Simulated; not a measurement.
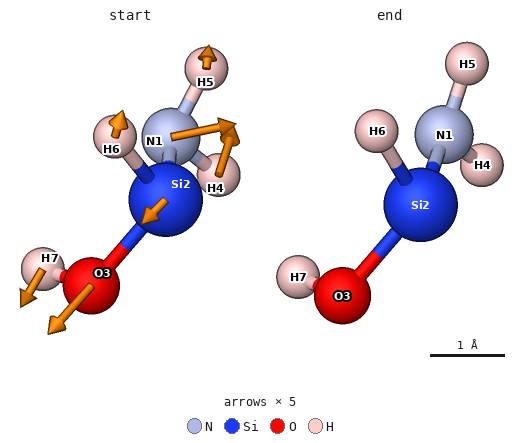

The structure of SiNH₄O (multiplicity 2) (coarse preliminary run) before (left) and after (right) a relaxation, at one scale. The orange arrows give the displacements, 5 times their true length.

Style: ball-and-stick. Shown from a free direction.

The start comes from a force field.

These are results of an electronic-structure code, UKS PBE-D4/def2-SVP, not measurements. (force threshold 0.03 eV/Å; at most 200 steps)

### Summarise the run.

The atom that moves furthest after the best rigid fit is O3 (0.20 Å). By element the largest moves are O 0.20 Å, N 0.18 Å, H 0.18 Å, Si 0.10 Å. Some distances before and after: N1–Si2 1.651 → 1.756 Å, Si2–H6 1.459 → 1.523 Å, Si2–O3 1.630 → 1.689 Å, N1–H4 1.076 → 1.025 Å. Bond angles that change, for instance: Si2–N1–H4 108.9° → 119.5°, N1–Si2–O3 98.1° → 108.3°, Si2–N1–H5 110.5° → 117.4°. After 5 accepted moves (7 points after the start) the energy has fallen by 14.2 kcal/mol. Largest force component: 3.2 eV/Å at the start, 0.021 eV/Å at the end. The line search rejected the trial steps at points 4, 6 of the run, counted from 0. The run took of the order of 16 core-seconds on a shared host.
